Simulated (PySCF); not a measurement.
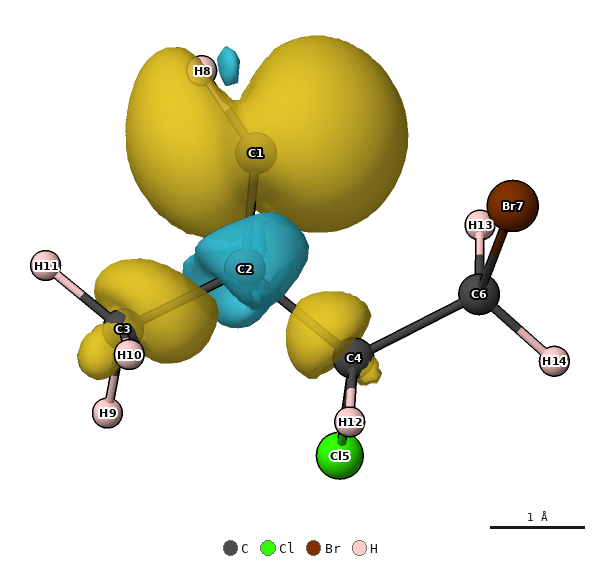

The picture shows: C5H7BrCl (doublet). Isosurfaces of the spin density (α minus β) at +0.02 (yellow) and −0.02 e/Å³ (cyan), seen at a tilt.

Geometry: GFN2-xTB.

Computed with UKS B3LYP, def2-TZVP-core on Br, pcH-1 on C Cl H, non-relativistic, mean-field spin-orbit, GIAO in PySCF.

```yaml
atoms:
  - { symbol: C, position_ang: [0.0845, 1.4879, -0.7597] }
  - { symbol: C, position_ang: [-0.4404, 0.4545, -0.1818] }
  - { symbol: C, position_ang: [-1.8924, 0.3648, 0.2574] }
  - { symbol: C, position_ang: [0.3534, -0.7967, 0.0965] }
  - { symbol: Cl, position_ang: [-0.0985, -2.0483, -1.1291] }
  - { symbol: C, position_ang: [1.8508, -0.6037, -0.0049] }
  - { symbol: Br, position_ang: [2.4688, 0.5330, 1.4445] }
  - { symbol: H, position_ang: [-0.1792, 2.4699, -1.0674] }
  - { symbol: H, position_ang: [-2.3326, -0.5452, -0.1452] }
  - { symbol: H, position_ang: [-1.9373, 0.3328, 1.3449] }
  - { symbol: H, position_ang: [-2.4536, 1.2243, -0.0951] }
  - { symbol: H, position_ang: [0.0765, -1.2213, 1.0654] }
  - { symbol: H, position_ang: [2.1160, -0.1033, -0.9357] }
  - { symbol: H, position_ang: [2.3832, -1.5492, 0.0878] }
```

### Describe the spin distribution.

The unpaired spin (1 electron) lies mostly on C1 (about 0.8), in electrons by Hirshfeld's partition.

The PySCF run behind this (14 atoms in its input) took 3.1 min of wall time on one thread of Arm Neoverse V2, with a peak memory of 1.3 GiB. The host was shared with other jobs.
